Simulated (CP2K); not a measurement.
# HOF (hypofluorous acid) at PBE0-D4/TZVP-MOLOPT-PBE0-GTH (core potential, admm exchange PBEX, admm type ADMM2, ngrids 4)

What is the energy difference between two shapes of HOF (hypofluorous acid) at PBE0-D4/TZVP-MOLOPT-PBE0-GTH (core potential, admm exchange PBEX, admm type ADMM2, ngrids 4)? 

Program for the calculation: CP2K 2026.2.

9 further runs of the same task are left out: 7 that didn't finish, 2 set aside as unsound or not needed. Runs told in other sessions of the task aren't counted.

**1. Starting point**

HOF: 3 atoms, total charge 0, spin state singlet. As SMILES, `OF`. The shape is that of a PBE0-D4/def2-TZVP optimisation.

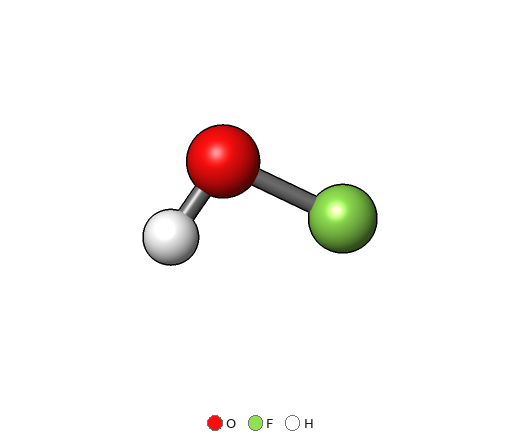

Viewed from a chosen angle; oxygen red, fluorine green, hydrogen white.

**2. The charge distribution at PBE0-D4/TZVP-MOLOPT-PBE0-GTH (core potential, admm exchange PBEX, admm type ADMM2, ngrids 4)**

qs.inp reads:

```
&global
  project_name qs
  run_type ENERGY_FORCE
  print_level MEDIUM
&end global
&force_eval
  method Quickstep
  &dft
    basis_set_file_name BASIS_MOLOPT_UZH
    basis_set_file_name BASIS_ADMM_UZH
    potential_file_name POTENTIAL_UZH
    charge 0
    multiplicity 1
    &qs
      method GAPW
      eps_default 1.0E-10
    &end qs
    &mgrid
      cutoff 250
      rel_cutoff 60
      ngrids 4
    &end mgrid
    &poisson
      periodic NONE
      poisson_solver ANALYTIC
    &end poisson
    &scf
      scf_guess ATOMIC
      eps_scf 1.0E-07
      max_scf 80
      added_mos 5
      &diagonalization
        algorithm STANDARD
      &end diagonalization
      &mixing
        method DIRECT_P_MIXING
        alpha 0.4
      &end mixing
    &end scf
    &xc
      &xc_functional
        &hyb_gga_xc_pbeh
        &end hyb_gga_xc_pbeh
      &end xc_functional
      &hf
        fraction 0.25
        &screening
          eps_schwarz 1.0E-09
          screen_on_initial_p F
        &end screening
        &interaction_potential
          potential_type COULOMB
        &end interaction_potential
        &memory
          max_memory 1050
        &end memory
      &end hf
      &vdw_potential
        potential_type PAIR_POTENTIAL
        &pair_potential
          type DFTD4
          reference_functional PBE0
        &end pair_potential
      &end vdw_potential
    &end xc
    &auxiliary_density_matrix_method
      admm_type ADMM2
      exch_correction_func PBEX
    &end auxiliary_density_matrix_method
    &localize
      method CRAZY
      operator BERRY
      eps_localization 1.0E-5
      &print
        &wannier_centers
          ions+centers T
          filename =centres.xyz
        &end wannier_centers
        &wannier_spreads
          filename =spreads.txt
        &end wannier_spreads
      &end print
    &end localize
    &print
      &moments
        periodic F
        reference COM
        max_moment 2
      &end moments
      &mo ON
        energies T
        occupation_numbers T
        ndigits 6
        &each
          qs_scf 0
        &end each
        add_last NUMERIC
      &end mo
      &hirshfeld OFF
      &end hirshfeld
      &eeq_charges ON
      &end eeq_charges
      &overlap_condition ON
      &end overlap_condition
    &end print
  &end dft
  &subsys
    &cell
      abc [angstrom] 8.5 9.6 8.2
      periodic NONE
    &end cell
    &coord
      UNIT bohr
      O      0.8136972    -0.3974850     0.4088045
      F     -0.4193491     1.9173539    -0.0207492
      H     -0.3943669    -1.5198689    -0.3880553
    &end coord
    &topology
      &center_coordinates
      &end center_coordinates
    &end topology
    &kind O
      basis_set ORB TZVP-MOLOPT-PBE0-GTH-q6
      basis_set AUX_FIT admm-dzp-q6
      potential GTH-PBE0-q6
    &end kind
    &kind F
      basis_set ORB TZVP-MOLOPT-PBE0-GTH-q7
      basis_set AUX_FIT admm-dzp-q7
      potential GTH-PBE0-q7
    &end kind
    &kind H
      basis_set ORB TZVP-MOLOPT-PBE0-GTH-q1
      basis_set AUX_FIT admm-dzp-q1
      potential GTH-PBE0-q1
    &end kind
  &end subsys
  &print
    &forces ON
    &end forces
  &end print
&end force_eval
```

Run with:

```sh
$ OMP_NUM_THREADS=1 cp2k.psmp -i qs.inp -o qs.out
```

Log:

```text
CP2K| version string:                                       CP2K version 2026.2
 CP2K| Input file name                                                    qs.inp

 GLOBAL| Basis set file name                                    BASIS_MOLOPT_UZH
 GLOBAL| Potential file name                                       POTENTIAL_UZH
 GLOBAL| Coordinate file name                                      __STD_INPUT__
 GLOBAL| Method name                                                        CP2K
 GLOBAL| Project name                                                         qs
 GLOBAL| Run type                                                   ENERGY_FORCE
 GLOBAL| FFT library                                                       FFTW3
 GLOBAL| Diagonalization library                                       ScaLAPACK
 GLOBAL| Global print level                                               MEDIUM
 GLOBAL| Total number of message passing processes                             1
 GLOBAL| Number of threads for this process                                    1
 GLOBAL| CPU model name                                                  UNKNOWN

 CELL| Volume [angstrom^3]:                                           669.120000
 CELL| Vector a [angstrom]:       8.500     0.000     0.000   |a| =     8.500000
 CELL| Vector b [angstrom]:       0.000     9.600     0.000   |b| =     9.600000
 CELL| Vector c [angstrom]:       0.000     0.000     8.200   |c| =     8.200000
 CELL| Angle (b,c), alpha [degree]:                                    90.000000
 CELL| Angle (a,c), beta  [degree]:                                    90.000000
 CELL| Angle (a,b), gamma [degree]:                                    90.000000
 CELL| Numerically orthorhombic:                                             YES
 CELL| Periodicity                                                          NONE

 GENERATE|  Preliminary Number of Bonds generated:                             0
 GENERATE|  Achieved consistency in connectivity generation.

 DFT| Spin restricted Kohn-Sham (RKS) calculation                            RKS
 DFT| Multiplicity                                                             1
 DFT| Number of spin states                                                    1
 DFT| Charge                                                                   0
 DFT| Self-interaction correction (SIC)                                       NO
 DFT| Cutoffs: density                                              1.000000E-10
 DFT|          gradient                                             1.000000E-10
 DFT|          tau                                                  1.000000E-10
 DFT|          cutoff_smoothing_range                               0.000000E+00
 DFT| XC density smoothing                                                  NONE
 DFT| XC derivatives                                                          PW

 FUNCTIONAL| HYB_GGA_XC_PBEH:
 FUNCTIONAL| {scale=1.000, spin-unpolarized}

 vdW POTENTIAL|                                                   Pair Potential
 vdW POTENTIAL|          DFT-D4(Version 4.0)
 vdW POTENTIAL|          see
 vdW POTENTIAL|          E. Caldeweyher et al, PCCP 22: 8499 (2020)
 vdW POTENTIAL|          E. Caldeweyher et al, JCP 150: 154122 (2019)
 vdW POTENTIAL|          E. Caldeweyher et al, JCP 147: 034112 (2017)

 QS| Method:                                                                GAPW
 QS| Density plane wave grid type                        NON-SPHERICAL FULLSPACE
 QS| Number of grid levels:                                                    4
 QS| Density cutoff [a.u.]:                                                125.0
 QS| Multi grid cutoff [a.u.]: 1) grid level                               125.0
 QS|                           2) grid level                                41.7
 QS|                           3) grid level                                13.9
 QS|                           4) grid level                                 4.6
 QS| Grid level progression factor:                                          3.0
 QS| Relative density cutoff [a.u.]:                                        30.0
 QS| Interaction thresholds: eps_pgf_orb:                                1.0E-05
 QS|                         eps_filter_matrix:                          0.0E+00
 QS|                         eps_core_charge:                            1.0E-12
 QS|                         eps_rho_gspace:                             1.0E-10
 QS|                         eps_rho_rspace:                             1.0E-10
 QS|                         eps_gvg_rspace:                             1.0E-05
 QS|                         eps_ppl:                                    1.0E-02
 QS|                         eps_ppnl:                                   1.0E-07
 QS| GAPW|      One center basis from orbital basis primitives
 QS| GAPW|                   eps_fit:                                    1.0E-04
 QS| GAPW|                   eps_iso:                                    1.0E-12
 QS| GAPW|                   eps_svd:                                    1.0E-08
 QS| GAPW|                   eps_cpc:                                    1.0E-10
 QS| GAPW|   atom-r-grid: quadrature:                                     GC_LOG
 QS| GAPW|      atom-s-grid:  max l :                                          4
 QS| GAPW|      max_l_rho0 :                                                   2

 ADMM| Specific ADMM type specified                                        ADMM2
 ADMM| Density matrix purification method                                   NONE
[... 233 lines left out ...]
  Step     Update method      Time    Convergence         Total energy    Change
[... 20 lines left out ...]
  *** SCF run converged in    17 steps ***
[... 10 lines left out ...]
  Core Hamiltonian energy:                                     30.15454931154724
  Hartree energy:                                              41.36748266896542
  Exchange-correlation energy:                                 -5.21436215860378
  Hartree-Fock Exchange energy:                                -1.75403694475699
  Dispersion energy:                                           -0.00031028347571
[... 1 line left out ...]
  GAPW| Exc from hard and soft atomic rho1:                    -1.37067455870734
  GAPW| local Eh = 1 center integrals:                          4.32224025579252

  Total energy:                                               -40.66023666337276

 MO| EIGENVALUES AND OCCUPATION NUMBERS
 MO|
 MO|  Index      Eigenvalue [a.u.]        Eigenvalue [eV]             Occupation
 MO|      1              -1.313941             -35.754140               2.000000
 MO|      2              -1.019387             -27.738927               2.000000
 MO|      3              -0.598617             -16.289207               2.000000
[... 8 lines of this table left out ...]
 MO|     12               0.322507               8.775869               0.000000
 MO| Sum:                                                              14.000000
 MO| E(Fermi):           -0.330558 a.u.         -8.994948 eV
 MO| Band gap:            0.271493 a.u.          7.387707 eV

 !-----------------------------------------------------------------------------!
                     Mulliken Population Analysis

 #  Atom  Element  Kind  Atomic population                           Net charge
       1     O        1          6.115543                             -0.115543
       2     F        2          7.148552                             -0.148552
       3     H        3          0.735905                              0.264095
 # Total charge                             14.000000                  0.000000

 !-----------------------------------------------------------------------------!
 EEQ| Molecular solver time[s]                                             0.000

 EEQ Charges (Parametrization 2019 (Molecules))

 #     Atom  Element     Kind            Atomic Charge
          1      O          1                  -0.2383
          2      F          2                  -0.0626
          3      H          3                   0.3008

 ELECTRIC/MAGNETIC MOMENTS
  Reference Point [Bohr]              7.96342488      9.66446107      7.89734617
  Charges
    Electronic=    -14.00000000    Core=    14.00000000    Total=     0.00000000
  Dipoles are based on the traditional operator.
  Dipole moment [Debye]
    X= -0.8850532E+00 Y= -0.1622633E+01 Z= -0.6725431E+00  Total=      1.9668680
  Quadrupole moment [Debye*Angstrom]
                XX= -0.11070539E+02         XY=  0.10907247E+01         XZ=  0.33526944E+00
                YY= -0.84498100E+01         YZ=  0.94032334E+00         ZZ= -0.11165094E+02

 LOCALIZE| The spread relative to a set of orbitals is computed
 LOCALIZE| Orbitals to be localized: All orbitals
 LOCALIZE| If fractional occupation, fully occupied MOs are those
           within occupation tolerance of       0.00000001
 LOCALIZE| Spread defined by the Berry phase operator
 LOCALIZE| Optimal unitary transformation generated by Crazy angle algorithm
 LOCALIZE| maximum angle:       0.20000000
 LOCALIZE| scaling:       1.00000000
 LOCALIZE| use diag:F

 LOCALIZATION| Spin    1 The first      7 occupied orbitals are localized,
               with energies from    -1.313941 to    -0.330558 [a.u.].

 LOCALIZATION| Computing localization properties for OCCUPIED ORBITALS. Spin:  1
    Spread Functional     sum_in -w_i ln(|z_in|^2)    sum_in w_i(1-|z_in|^2)
                          sum_in w_i(1-|z_in|^2)/n
    Initial Spread (Berry) :                24.3283706276       22.1093955700
                                             3.1584850814
 CRAZY|   Iter            value        gradient   Max. eval       limit
 CRAZY|      1 455.508415437051      0.1211E+03  0.7874E+00  0.2000E+00
 CRAZY|      2 412.109097329197      0.7987E+02  0.6218E+00  0.2000E+00
 CRAZY|      3 400.173646026197      0.1471E+02  0.4562E+00  0.2000E+00
[... 896 lines of this table left out ...]
 CRAZY|    900 398.728794273129      0.9922E-05  0.2731E-06  0.2000E+00
    Localization  for spin   1 converged in    900 iterations
    Spread Functional     sum_in -w_i ln(|z_in|^2)    sum_in w_i(1-|z_in|^2)
                          sum_in w_i(1-|z_in|^2)/n
    Total Spread (Berry) :                  10.4921330421       10.0999183470
                                             1.4428454781

 ENERGY| Total FORCE_EVAL ( QS ) energy [hartree]            -40.660236663372771

 FORCES| Atomic forces [hartree/bohr]
 FORCES|   Atom     x               y               z               |f|
 FORCES|      1  1.07382691E-02 -1.12728007E-02  4.92782517E-03   1.63300312E-02
 FORCES|      2 -7.24367131E-03  1.43174747E-02 -2.96248588E-03   1.63167760E-02
 FORCES|      3 -3.35080844E-03 -3.09128173E-03 -2.23704788E-03   5.07822047E-03
 FORCES| Sum     1.43789311E-04 -4.66077142E-05 -2.71708591E-04
 FORCES| Total atomic force                                       3.10923147E-04

 MEMORY| Estimated peak process memory [MiB]                                 413

 -------------------------------------------------------------------------------
 ----                             MULTIGRID INFO                            ----
 -------------------------------------------------------------------------------
 count for grid        1:          27616          cutoff [a.u.]          125.00
 count for grid        2:           5424          cutoff [a.u.]           41.67
 count for grid        3:           1400          cutoff [a.u.]           13.89
 count for grid        4:             44          cutoff [a.u.]            4.63
 total gridlevel count  :          34484

 -------------------------------------------------------------------------------
 -                                                                             -
 -                                T I M I N G                                  -
 -                                                                             -
 -------------------------------------------------------------------------------
 SUBROUTINE                       CALLS  ASD         SELF TIME        TOTAL TIME
                                MAXIMUM       AVERAGE  MAXIMUM  AVERAGE  MAXIMUM
 CP2K                                 1  1.0    0.015    0.015   13.210   13.210
 qs_forces                            1  2.0    0.000    0.000   12.897   12.897
 qs_energies                          1  3.0    0.000    0.000   12.152   12.152
 rebuild_ks_matrix                   18  6.8    0.000    0.000   11.913   11.913
 qs_ks_build_kohn_sham_matrix        18  7.8    0.002    0.002   11.913   11.913
 scf_env_do_scf                       1  4.0    0.000    0.000   11.768   11.768
 scf_env_do_scf_inner_loop           17  5.0    0.001    0.001   11.768   11.768
 qs_ks_update_qs_env                 17  6.0    0.000    0.000   11.171   11.171
 qs_vxc_create                       36  8.8    0.001    0.001    8.776    8.776
 xc_vxc_pw_create                    36  9.8    0.101    0.101    8.775    8.775
 xc_rho_set_and_dset_create          36 10.8    0.065    0.065    6.421    6.421
 xc_functional_eval                 342 11.0    0.001    0.001    5.233    5.233
 fft_wrap_pw1pw2                    612 11.7    0.007    0.007    5.150    5.150
 fft_wrap_pw1pw2_130                396 12.9    0.045    0.045    4.991    4.991
 fft3d_s                            613 13.6    3.145    3.145    3.151    3.151
 -------------------------------------------------------------------------------

 -------------------------------------------------------------------------------
```

It also wrote centres.xyz:

```text
10
 Particles+Wannier centers. Iteration:1_0
  O         4.5762499995        4.4844899959        4.3108400223
  F         3.9237500005        5.7094499833        4.0835299944
  H         3.9369700113        3.8905500167        3.8891599777
  X         4.0751128538       -3.7183959143       -3.9513508364
  X        -3.9447281737        4.4460265822       -3.5653961522
  X         3.6571516537       -3.9496005356       -4.0316635859
  X         4.2019370174       -4.4325723932       -4.0219739769
  X        -3.6544422555        4.5024667269       -4.0713682084
  X         3.9579541538       -3.8594638051        3.8017156628
  X         4.2301554230        4.1686461482        4.0833214144
```

It also wrote spreads.txt:

```text
7
1_0
     1      1.27265012      1.23466420
     2      1.63883205      1.57219486
     3      1.26769179      1.22801320
     4      1.82531800      1.74138436
     5      1.63456112      1.56981990
     6      1.26049407      1.22070039
     7      1.59258589      1.53314143
 Total    10.4921330421   10.0999183470
```

Wall time 14 s (1 thread of Arm Neoverse V2, shared host); peak memory 0.4 GiB.

Atomic charges (e):

| atom | Mulliken |
| --- | --- |
| O1 | -0.116 |
| F2 | -0.149 |
| H3 | +0.264 |

(Continued in part 2 of 2.)
